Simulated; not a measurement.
CH9NSi: nudged elastic band (part 2 of 2)

Continued. System: CH9NSi. Method: RKS B3LYP-D4/6-31G*. It belongs to a series of runs on one base structure; here: band between the two ends.

Geometry of the input (Å):
```
Si 0.2927  0.0800  -0.1582
H  0.6172  0.0651  1.2908
H  1.5973  0.2972  -0.8662
H  -0.5697  1.2267  -0.5406
H  -0.2225  -1.2230  -0.6490
N  -2.1580  -0.2684  1.2084
H  -2.8931  -0.5028  0.5440
C  -2.5111  0.9441  1.9532
H  -3.4604  0.8893  2.5086
H  -1.7109  1.1672  2.6651
H  -2.5707  1.7842  1.2550
H  -2.0787  -1.0620  1.8414
```

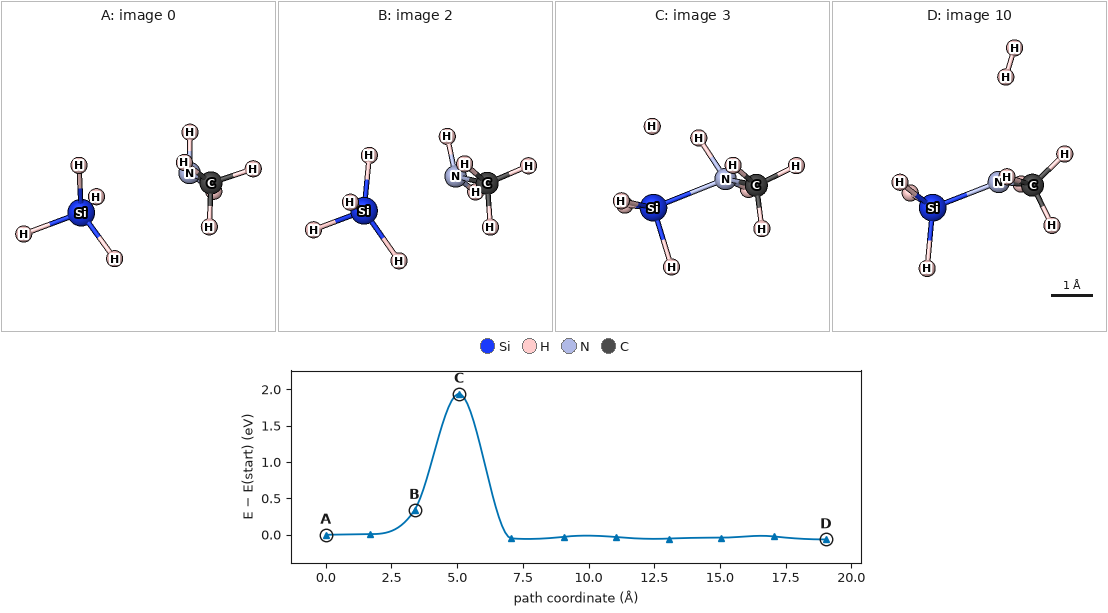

Fig. 1: Images of the last band (counted from 0; ball-and-stick, seen at a tilt) above the energy along the path; the line is a cubic interpolation that uses the forces. The highest image is number 3, 1.940 eV above the start and 2.004 eV above the end (the climbing image); the end lies 0.064 eV below the start. A further maximum stands at image 9, −0.023 eV from the start, so the path isn't one elementary step. The path is 19.04 Å long. The band converged in 36 iterations.

```
Total energy: -10549.30956890 eV, -387.6799760783 hartree
Atom 0 at    -0.290552     0.157266    -0.019521 Å, force     0.002288    -0.000234     0.000641 eV/Å
Atom 1 at     0.487381    -0.147335     1.785325 Å, force     0.000344     0.001108     0.000472 eV/Å
Atom 2 at     0.574801    -0.969919    -0.435943 Å, force    -0.000797    -0.000086    -0.000899 eV/Å
Atom 3 at     0.298507     1.510831     0.089807 Å, force     0.000302     0.000016    -0.000366 eV/Å
Atom 4 at    -1.241971     0.298246    -1.189901 Å, force     0.000041     0.000160    -0.000114 eV/Å
Atom 5 at    -1.651042    -0.237830     1.240727 Å, force    -0.007041     0.006115     0.002683 eV/Å
Atom 6 at    -2.133626    -1.119584     1.051321 Å, force     0.001992    -0.000673     0.000375 eV/Å
Atom 7 at    -2.591942     0.846862     1.581577 Å, force     0.006052    -0.006759    -0.001876 eV/Å
Atom 8 at    -3.297342     0.514080     2.347840 Å, force    -0.001134     0.000726     0.000743 eV/Å
Atom 9 at    -2.013877     1.686123     1.980356 Å, force    -0.000322     0.001036     0.000032 eV/Å
Atom 10 at    -3.146132     1.184956     0.700370 Å, force    -0.001060     0.000694    -0.000285 eV/Å
Atom 11 at    -0.662106    -0.326197     1.920444 Å, force    -0.000665    -0.002102    -0.001405 eV/Å
Dipole moment:    -0.746120    -0.044928     0.092564 e Å
this run last wrote the band of iteration 36 to [file]
```

### The last band as extended XYZ (Å, eV, eV/Å)
```
12
Properties=species:S:1:pos:R:3:forces:R:3 image=0 energy=-10551.24959
Si    0.2927    0.0800   -0.1582   -0.0028   0.0082   0.0127
H     0.6172    0.0651    1.2908    0.0030   0.0010  -0.0060
H     1.5973    0.2972   -0.8662    0.0014  -0.0002  -0.0024
H    -0.5697    1.2267   -0.5406    0.0027  -0.0064  -0.0023
H    -0.2225   -1.2230   -0.6490   -0.0025   0.0010   0.0026
N    -2.1580   -0.2684    1.2084   -0.0099   0.0096   0.0065
H    -2.8931   -0.5028    0.5440   -0.0012   0.0014  -0.0045
C    -2.5111    0.9441    1.9532    0.0036  -0.0258  -0.0128
H    -3.4604    0.8893    2.5086   -0.0093  -0.0044   0.0062
H    -1.7109    1.1672    2.6651    0.0189   0.0052   0.0150
H    -2.5707    1.7842    1.2550   -0.0026   0.0140  -0.0148
H    -2.0787   -1.0620    1.8414   -0.0012  -0.0034  -0.0001
12
Properties=species:S:1:pos:R:3:forces:R:3 image=1 energy=-10551.24070
Si    0.3425    0.0563   -0.1616    0.0000  -0.0001  -0.0005
H     0.7593   -0.6801    1.0580    0.0000   0.0002   0.0001
H     1.5891    0.2570   -0.9701    0.0002   0.0005   0.0001
H    -0.1753    1.4143    0.1376   -0.0003  -0.0001  -0.0001
H    -0.5781   -0.7334   -1.0173    0.0003  -0.0006   0.0000
N    -2.0590   -0.2851    1.3975    0.0001  -0.0001   0.0000
H    -2.7308   -0.8193    0.8499   -0.0003   0.0000  -0.0001
C    -2.6435    0.9930    1.8133   -0.0001   0.0002   0.0002
H    -3.5629    0.9108    2.4151    0.0000   0.0002   0.0000
H    -1.9027    1.5503    2.3954    0.0001  -0.0002   0.0001
H    -2.8702    1.5871    0.9223    0.0002   0.0002   0.0001
H    -1.8363   -0.8535    2.2123   -0.0004  -0.0002   0.0001
12
Properties=species:S:1:pos:R:3:forces:R:3 image=2 energy=-10550.90842
Si    0.1212    0.0562   -0.0592    0.1665  -0.0644  -0.0306
H     0.4879   -0.7868    1.1290    0.0245  -0.2001  -0.2900
H     1.2335   -0.3499   -0.9717    0.2869   0.2439  -0.2073
H     0.3222    1.4844    0.3143   -0.0278  -0.0105   0.0141
H    -1.0417   -0.0322   -0.9963    0.0483  -0.2361   0.0770
N    -1.7749   -0.1569    1.4092   -0.0386   0.0422   0.1033
H    -2.2524   -0.9780    1.0375   -0.0222   0.0453   0.0711
C    -2.7063    0.9302    1.6934   -0.0484   0.0372   0.0440
H    -3.5230    0.6469    2.3697   -0.0788   0.0793   0.0345
H    -2.1400    1.7513    2.1405   -0.0638   0.0647   0.0191
H    -3.1324    1.2876    0.7507   -0.0174  -0.0023   0.0087
H    -1.2620   -0.4552    2.2352   -0.2292   0.0008   0.1561
12
Properties=species:S:1:pos:R:3:forces:R:3 image=3 energy=-10549.30935
Si   -0.2906    0.1573   -0.0195    0.0023  -0.0002   0.0006
H     0.4874   -0.1473    1.7853    0.0003   0.0011   0.0005
H     0.5748   -0.9699   -0.4359   -0.0008  -0.0001  -0.0009
H     0.2985    1.5108    0.0898    0.0003   0.0000  -0.0004
H    -1.2420    0.2982   -1.1899    0.0000   0.0002  -0.0001
N    -1.6510   -0.2378    1.2407   -0.0070   0.0061   0.0027
H    -2.1336   -1.1196    1.0513    0.0020  -0.0007   0.0004
C    -2.5919    0.8469    1.5816    0.0061  -0.0068  -0.0019
H    -3.2973    0.5141    2.3478   -0.0011   0.0007   0.0007
H    -2.0139    1.6861    1.9804   -0.0003   0.0010   0.0000
H    -3.1461    1.1850    0.7004   -0.0011   0.0007  -0.0003
H    -0.6621   -0.3262    1.9204   -0.0007  -0.0021  -0.0014
12
Properties=species:S:1:pos:R:3:forces:R:3 image=4 energy=-10551.29933
Si   -0.6364    0.1485   -0.3856   -0.0087   0.0006  -0.0038
H     0.7818   -0.3312    3.0098    0.0116  -0.0053   0.0319
H     0.2129   -1.0636   -0.5269   -0.0080   0.0006  -0.0048
H     0.1879    1.3396   -0.0472   -0.0019  -0.0013  -0.0018
H    -1.2674    0.4210   -1.7156    0.0007   0.0058  -0.0098
N    -1.7356   -0.1395    0.9267   -0.0116   0.0068  -0.0120
H    -2.1274   -1.0724    0.9920    0.0024   0.0007  -0.0012
C    -2.6377    0.8905    1.4352    0.0106  -0.0111  -0.0080
H    -3.0265    0.6036    2.4190    0.0051   0.0031   0.0037
H    -2.0813    1.8255    1.5657   -0.0027   0.0045  -0.0067
H    -3.4960    1.1002    0.7773   -0.0074  -0.0032   0.0030
H     0.1577   -0.3247    2.6019    0.0099  -0.0012   0.0094
12
Properties=species:S:1:pos:R:3:forces:R:3 image=5 energy=-10551.27769
Si   -0.6719    0.2214   -0.5820   -0.0019  -0.0084   0.0007
H     0.1646   -1.0487    3.4631    0.0015   0.0008   0.0036
H     0.6204   -0.5114   -0.4862   -0.0063  -0.0253  -0.0111
H    -0.4214    1.6807   -0.7142    0.0158   0.0039   0.0200
H    -1.3322   -0.2488   -1.8397   -0.0141   0.0214  -0.0093
N    -1.5912    0.0067    0.8723    0.0257   0.0274  -0.0065
H    -1.8828   -0.9352    1.1076    0.0058  -0.0011   0.0129
C    -2.4460    1.0293    1.4678   -0.0122  -0.0206   0.0027
H    -2.5398    0.8625    2.5478   -0.0065   0.0089  -0.0013
H    -1.9852    2.0124    1.3292   -0.0077  -0.0007  -0.0137
H    -3.4597    1.0709    1.0398   -0.0052  -0.0103  -0.0031
H    -0.1225   -0.7425    2.8470    0.0052   0.0041   0.0051
12
Properties=species:S:1:pos:R:3:forces:R:3 image=6 energy=-10551.28119
Si   -0.6130    0.3025   -0.5373    0.0005  -0.0065  -0.0035
H    -0.0513   -1.2004    3.2942   -0.0017  -0.0019   0.0002
H     0.7697    0.3608    0.0159    0.0042   0.0187   0.0070
H    -0.8239    1.5894   -1.2668   -0.0154  -0.0030  -0.0142
H    -0.7027   -0.8273   -1.5002    0.0120  -0.0166   0.0072
N    -1.8031    0.0111    0.6849   -0.0051   0.0159   0.0132
H    -2.4380   -0.7640    0.5442   -0.0052   0.0002  -0.0176
C    -2.3128    1.0247    1.5999    0.0007  -0.0032   0.0011
H    -2.5273    0.5973    2.5875    0.0021  -0.0045   0.0006
H    -1.5566    1.8037    1.7454    0.0087  -0.0053   0.0067
H    -3.2260    1.5171    1.2321    0.0039   0.0094   0.0053
H    -0.3829   -1.0175    2.6525   -0.0046  -0.0032  -0.0061
12
Properties=species:S:1:pos:R:3:forces:R:3 image=7 energy=-10551.30197
Si   -0.5457    0.4657   -0.5150    0.0044   0.0038  -0.0272
H    -0.6686   -2.1287    2.9637   -0.0009  -0.0086   0.0065
H     0.5835    1.2806    0.0111   -0.0008   0.0048  -0.0035
H    -1.0935    1.2091   -1.6935   -0.0036   0.0028  -0.0004
H    -0.0636   -0.8537   -1.0031   -0.0027  -0.0008  -0.0032
N    -1.6533    0.1553    0.7760    0.0322  -0.0085   0.0504
H    -2.2127   -0.6874    0.7273   -0.0146   0.0090  -0.0112
C    -2.2122    1.1760    1.6540   -0.0273   0.0084  -0.0244
H    -2.2786    0.8134    2.6881   -0.0204  -0.0029  -0.0123
H    -1.5572    2.0540    1.6595    0.0269  -0.0218   0.0084
H    -3.2108    1.5164    1.3416   -0.0037   0.0038   0.0094
H    -0.7554   -1.6031    2.4428    0.0106   0.0099   0.0074
12
Properties=species:S:1:pos:R:3:forces:R:3 image=8 energy=-10551.28943
Si   -0.4494    0.4145   -0.4122    0.0032   0.0016  -0.0006
H    -0.5564   -1.8054    2.9880   -0.0008  -0.0006   0.0003
H     0.8371    0.2524    0.3358   -0.0002  -0.0012  -0.0010
H    -0.4278    1.7862   -0.9916   -0.0005  -0.0004   0.0002
H    -0.4801   -0.6119   -1.4881   -0.0002   0.0010  -0.0001
N    -1.8984    0.2213    0.5124   -0.0043  -0.0016  -0.0018
H    -2.3010   -0.7052    0.5779    0.0015  -0.0007   0.0011
C    -2.3194    1.1216    1.5781    0.0014   0.0011   0.0023
H    -1.8919    0.8739    2.5622   -0.0008   0.0003   0.0003
H    -2.0128    2.1444    1.3317   -0.0004   0.0005  -0.0004
H    -3.4121    1.1252    1.6735    0.0002   0.0000  -0.0010
H    -0.7555   -1.4194    2.3846    0.0010   0.0001   0.0006
12
Properties=species:S:1:pos:R:3:forces:R:3 image=9 energy=-10551.27232
Si   -0.4546    0.4234   -0.4330   -0.0059  -0.0091   0.0124
H    -0.4213   -2.0451    3.1432    0.0054   0.0014   0.0053
H     0.7654   -0.4059   -0.2318   -0.0054  -0.0181  -0.0179
H    -0.1044    1.8683   -0.4063    0.0113  -0.0019   0.0151
H    -0.9623    0.1009   -1.8036   -0.0137   0.0228  -0.0066
N    -1.5629    0.1591    0.8721    0.0182   0.0171  -0.0187
H    -1.8913   -0.7875    1.0245    0.0026   0.0010   0.0151
C    -2.4621    1.1673    1.4229   -0.0026  -0.0169   0.0034
H    -2.5866    1.0226    2.5036   -0.0185   0.0037  -0.0008
H    -2.0268    2.1605    1.2751    0.0002  -0.0024  -0.0026
H    -3.4617    1.1690    0.9620    0.0000  -0.0004  -0.0159
H    -0.4993   -1.4352    2.7236    0.0082   0.0027   0.0111
12
Properties=species:S:1:pos:R:3:forces:R:3 image=10 energy=-10551.31349
Si   -0.4567    0.3887   -0.4958    0.0005   0.0120  -0.0055
H    -0.3632   -1.2323    3.5888    0.0002   0.0018  -0.0064
H     0.3000   -0.8459   -0.8337   -0.0030   0.0032   0.0002
H     0.4527    1.4431    0.0292   -0.0016  -0.0053   0.0003
H    -1.0457    0.9245   -1.7649    0.0027  -0.0068   0.0057
N    -1.5889   -0.0287    0.7512   -0.0007  -0.0082  -0.0049
H    -2.0265   -0.9406    0.6770    0.0026   0.0038   0.0039
C    -2.4442    0.9574    1.4049    0.0027  -0.0007  -0.0021
H    -2.7789    0.5873    2.3810   -0.0016  -0.0026   0.0041
H    -1.8681    1.8716    1.5856    0.0026   0.0043   0.0008
H    -3.3345    1.2340    0.8189   -0.0030   0.0008  -0.0027
H    -0.5139   -0.9617    2.9103   -0.0013  -0.0023   0.0067
```

### Key numbers

- outcome: converged
- highest image above the start: 1.940 eV
- highest image above the end: 2.004 eV
- hardware: 1 thread of Arm Neoverse V2, 24 GiB of memory available, shared host
- wall time: 12 min
- peak memory: 0.14 GiB

Whether the highest image is a saddle point, and of what order, was not checked.
